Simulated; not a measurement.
# H6NSi···H7O4Si3: what the fields show

The calculation's input:

```
crystal:
  periodic: [false, false, false]
  atoms:
    - {symbol: Si, position_ang: [-2.084736, 0.162263, -0.678221]}
    - {symbol: N, position_ang: [-2.250034, 1.281270, 0.791329]}
    - {symbol: H, position_ang: [-1.382314, 0.733109, 1.263055]}
    - {symbol: O, position_ang: [-0.514570, -0.293120, 0.910684]}
    - {symbol: Si, position_ang: [1.065595, -0.455868, 0.932609]}
    - {symbol: O, position_ang: [1.578897, -0.775619, 2.450613]}
    - {symbol: O, position_ang: [1.569678, -1.640683, -0.078733]}
    - {symbol: Si, position_ang: [0.952823, -2.897348, -0.914939]}
    - {symbol: O, position_ang: [1.845768, 0.900207, 0.423260]}
    - {symbol: Si, position_ang: [1.606099, 2.244611, -0.452238]}
    - {symbol: H, position_ang: [-2.475500, -1.222508, -0.365806]}
    - {symbol: H, position_ang: [-0.905664, 0.474175, -1.507702]}
    - {symbol: H, position_ang: [-3.232627, 0.693659, -1.492506]}
    - {symbol: H, position_ang: [-3.134777, 1.219270, 1.281337]}
    - {symbol: H, position_ang: [-2.042200, 2.253633, 0.592040]}
    - {symbol: H, position_ang: [2.525284, -0.859405, 2.572950]}
    - {symbol: H, position_ang: [2.054544, -3.526345, -1.685983]}
    - {symbol: H, position_ang: [0.351878, -3.910818, -0.008466]}
    - {symbol: H, position_ang: [-0.095438, -2.437851, -1.867426]}
    - {symbol: H, position_ang: [1.653713, 1.968481, -1.911534]}
    - {symbol: H, position_ang: [0.268656, 2.843433, -0.150113]}
    - {symbol: H, position_ang: [2.644925, 3.245355, -0.104411]}
basis:
  gaussian: {orbitals: def2-TZVPP}
hamiltonian: {xc: pbe0, dispersion: d4}
output: {orbitals: {seedname: orbitals}}
```

Run with:

```sh
dft run in.yaml --threads 4 --pin off --events-out ev --progress --plain --max-ram 66560MiB --backend cuda --devices 0, --max-vram 37GiB
```

A transition-state structure; geometry: PBE0-D4/def2-TZVP.

Computed with an electronic-structure code, RKS PBE0-D4/def2-TZVPP.

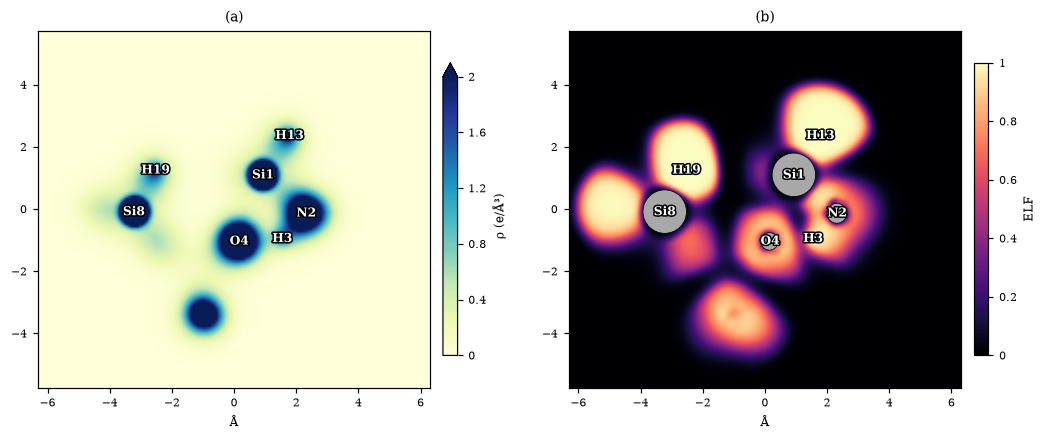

Figure 1. (a) total electron density; (b) ELF on the plane of atoms Si1, N2 and H3. Grey discs cover the atomic cores in the ELF map.

What does the map show?

The section cuts through Si, N, H and O sites.
O4···H3 (1.39 Å): the density falls to about 0.72 e/Å³ on the way; the ELF climbs to about 0.90 towards the hydrogen, as it does in any bond to H.
Si–N (1.85 Å): the density is about 0.88 e/Å³ at the midpoint; the ELF peaks at about 0.95 between the atoms (a polar covalent bond).
Si–H (1.49 Å): the density is about 0.81 e/Å³ at the midpoint; the ELF climbs to about 1 towards the hydrogen.
The ELF also peaks beside O6, away from the bonds: lone-pair regions.

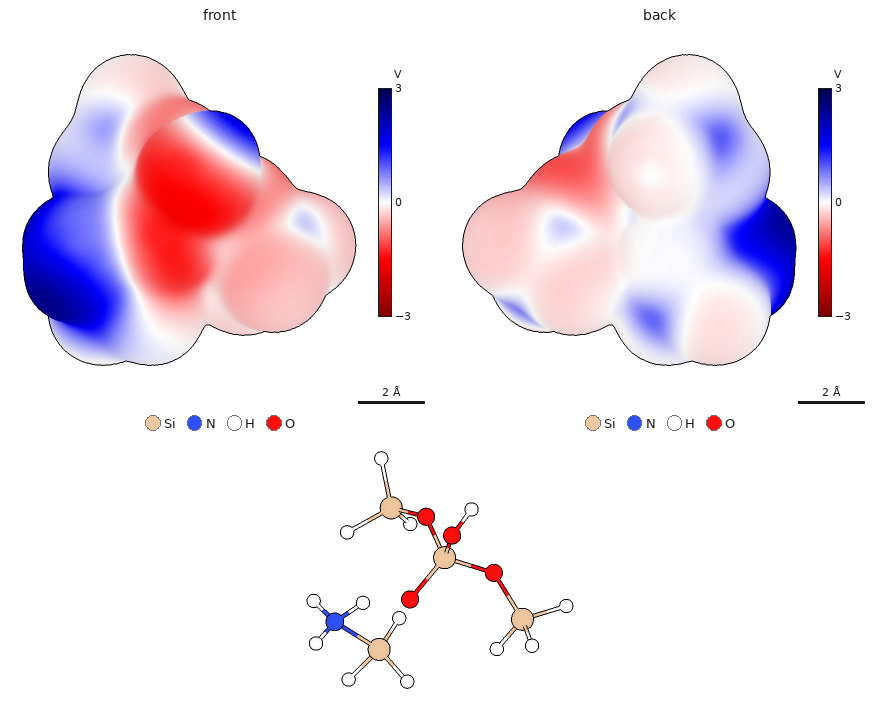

Figure 2. The molecular electrostatic potential painted on the density surface at 0.001 e/bohr³, seen from the front and from behind; the colour scale runs from red (negative) to blue (positive). The bare structure is drawn below in the same view.

Describe the electrostatic potential map.

The most negative region (about −1.5 V) lies over O6, the most positive (about +2.4 V) over H14. O6 is a likely acceptor of a hydrogen bond.

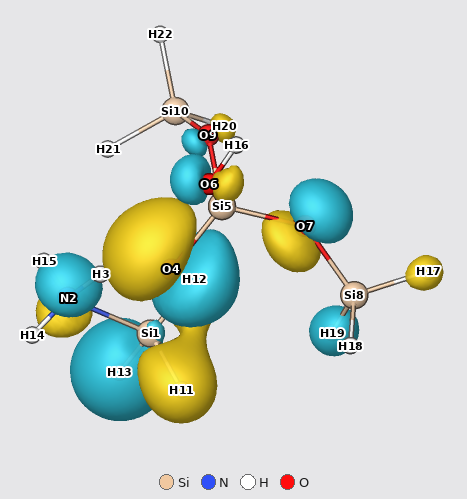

Figure 3. The HOMO at ±0.1 Å⁻³ᐟ² (yellow and cyan are the two phases), seen at a tilt.

What is the character of this orbital?

Its weight (Hirshfeld) is mainly on O4 (about 40 %), H13 (about 10 %), Si1 (about 10 %) and O7 (about 10 %). Its energy is −7.85 eV.

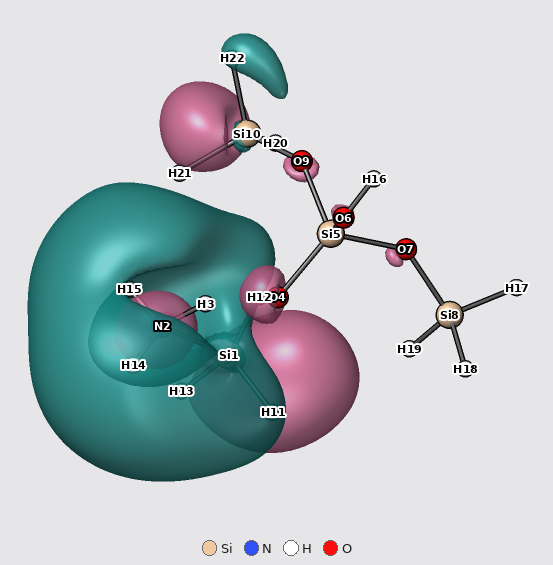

Figure 4. The LUMO at ±0.06 Å⁻³ᐟ² (teal and pink are the two phases), seen across its widest extent.

What is the character of this orbital?

Its weight (Hirshfeld) is mainly on Si1 (about 30 %), H14 (about 15 %), H15 (about 15 %), N2 (about 10 %) and Si10 (about 5 %). Its energy is −0.39 eV.

The PBE0-D4/def2-TZVPP run behind this (22 atoms in its input) took 5.5 s of wall time on one NVIDIA H100 GPU, with 4 threads of AMD EPYC 7R13. The host and GPU were shared, so the time is rough. The program was a development build.
